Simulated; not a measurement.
CH6Si: single-point calculation

- system: CH6Si
- method: HF/def2-TZVP, RHF

The geometry was optimised with PBE0/def2-SVP.

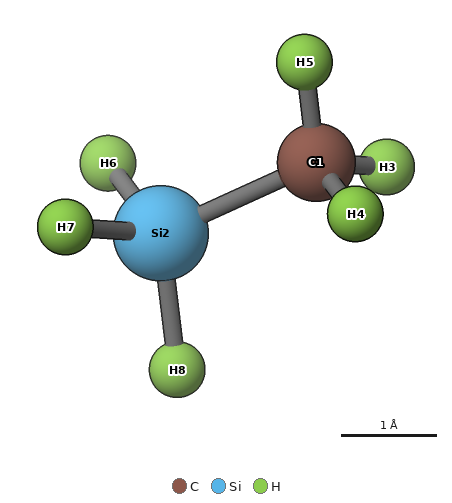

The input geometry (ball-and-stick view, seen at a tilt; atoms are numbered from 1 in the order of the input). Bond lengths as drawn: C–H 1.10 Å, C–Si 1.88 Å and H–Si 1.50 Å.

Input file:
```yaml
crystal:
  periodic: [false, false, false]
  atoms:
    - {symbol: C, position_ang: [-0.182327, 0.240842, -0.944614]}
    - {symbol: Si, position_ang: [0.163208, -0.215587, 0.845563]}
    - {symbol: H, position_ang: [-1.249364, 0.112715, -1.182324]}
    - {symbol: H, position_ang: [0.398922, -0.394821, -1.629867]}
    - {symbol: H, position_ang: [0.087557, 1.289832, -1.140247]}
    - {symbol: H, position_ang: [-0.627951, 0.649370, 1.775376]}
    - {symbol: H, position_ang: [1.614014, -0.040526, 1.166732]}
    - {symbol: H, position_ang: [-0.204049, -1.641824, 1.109382]}
basis:
  gaussian:
    orbitals: def2-TZVP
magnetization:
  spin_polarized: false
  initial_magnetization: 0
hamiltonian:
  xc: hf
```

Run on 1 thread of AMD EPYC (Zen 5), 32 GiB of memory available, shared host.

Launched with:
```bash
dft run molecule.yaml --threads 1 --pin off --max-ram 3480MiB --events-out events.jsonl --progress --plain --runs-dir runs
```

Output:
```
Functional definition: HF
  name "HF"
  exchange = exact_x
  correlation = 0
805 factors; their error is unknown
mean field evaluation 1: about -8986.5424 eV, gradient 2.4e1 eV
mean field evaluation 2: about -8988.0153 eV, gradient 9.4e0 eV
mean field evaluation 4: about -8988.2834 eV, gradient 2.5e-1 eV
mean field evaluation 8: about -8988.4452 eV, gradient 3.3e-1 eV
mean field -8988.44526958 eV, -330.3192710701 hartree, gradient 8.6e-6 eV, S^2 0.000000; 0 other end points of the search recorded, 0 dependent functions left out
reference -8988.44526958 eV, -330.3192710701 hartree; 13, 13 occupied and 91, 91 virtual orbitals, 805 factors
Total energy: -8988.44526958 eV, -330.3192710701 hartree
```

Summary:

```json
{"quantity": "outcome", "value": "converged"}
{"quantity": "total energy", "value": "−330.319271 hartree"}
{"quantity": "basis functions", "value": "104"}
{"quantity": "SCF solution under orbital rotations", "value": "stable"}
{"quantity": "peak memory", "value": "0.15 GiB"}
```

Run time: the run behind this (8 atoms in its input) took 0.22 s (wall time) on one thread of AMD EPYC 9R45 (Zen 5). The machine was shared, and the program was a development build.
